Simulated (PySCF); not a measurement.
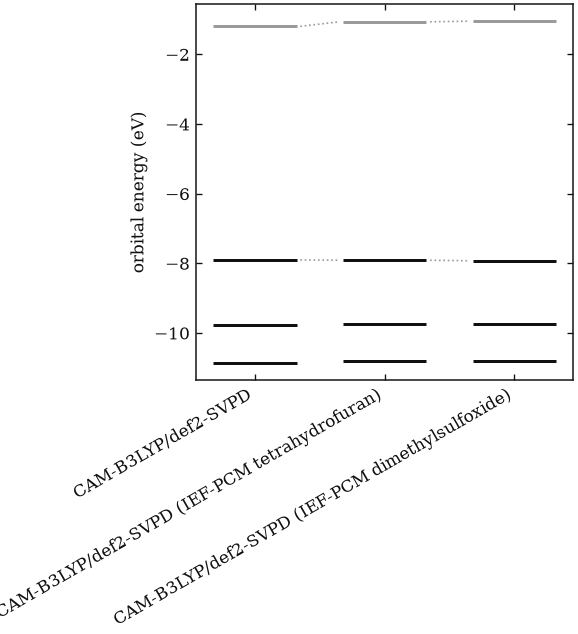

Frontier orbital energies of C₄H₇BO, SMILES BC(=C)OC=C at one geometry, PySCF 2.14.0, at a PBE0-D3(BJ)/def2-SVP geometry (no frequency check). Empty levels are grey, levels within 0.1 eV stand side by side; all columns show the same few orbitals around the gap. Dotted lines join the HOMOs and the LUMOs.

### How do the frontier levels move from column to column?

The separation grows from 6.71 eV (CAM-B3LYP/def2-SVPD) to 6.88 eV (CAM-B3LYP/def2-SVPD (IEF-PCM dimethylsulfoxide)).

```tsv
level	HOMO (eV)	LUMO (eV)	separation (eV)
CAM-B3LYP/def2-SVPD	−7.90	−1.19	6.71
CAM-B3LYP/def2-SVPD (IEF-PCM tetrahydrofuran)	−7.91	−1.06	6.85
CAM-B3LYP/def2-SVPD (IEF-PCM dimethylsulfoxide)	−7.92	−1.05	6.88
```

Limits of at least one run: empty levels above zero depend strongly on the basis; one conformer of a flexible molecule.

Cost: 3 timed runs behind this (TDDFT CAM-B3LYP/def2-SVPD; inputs of 13 atoms) needed 16 to 21 s of wall time each, on one thread of Intel Xeon Platinum 8559C. The hosts were shared, so the times are rough.
